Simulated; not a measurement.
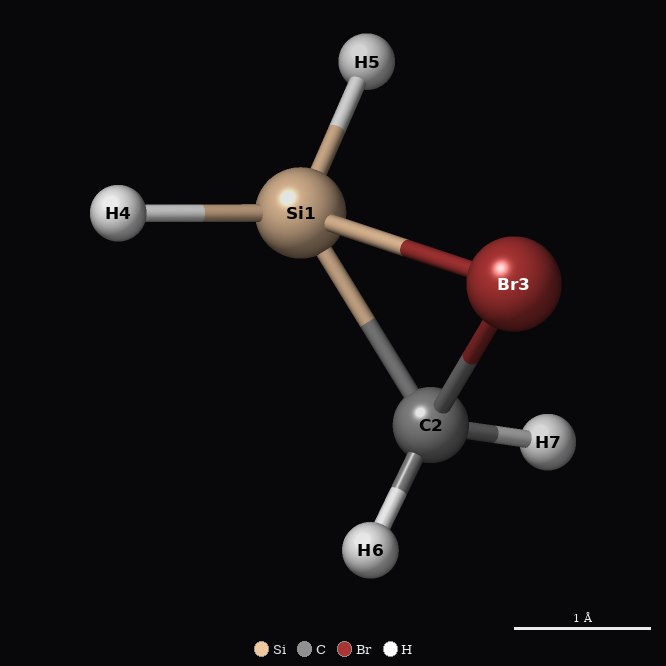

The view is orthographic, and the bar gives the scale. Charge +1, singlet. The computed structure is the end point of a PBE0-D4/def2-TZVP optimisation. No frequency run is at hand to confirm it as a minimum.

Write Cartesian coordinates in Å in the frame of the picture: x to the right, y up, z towards the viewer, origin at the mean of the atomic positions.

```xyz
7
CH4BrSi
Si  -0.57   0.74  -0.16
C    0.39  -0.83  -0.15
Br   1.00   0.21   1.48
H   -1.92   0.73   0.42
H   -0.09   1.85  -0.98
H   -0.06  -1.75   0.20
H    1.25  -0.95  -0.80
```

The PBE0-D4/def2-TZVP run behind this (7 atoms in its input) took 18 s (wall time) on 2 threads of Arm Neoverse V2. The host was shared, and the program was a development build.
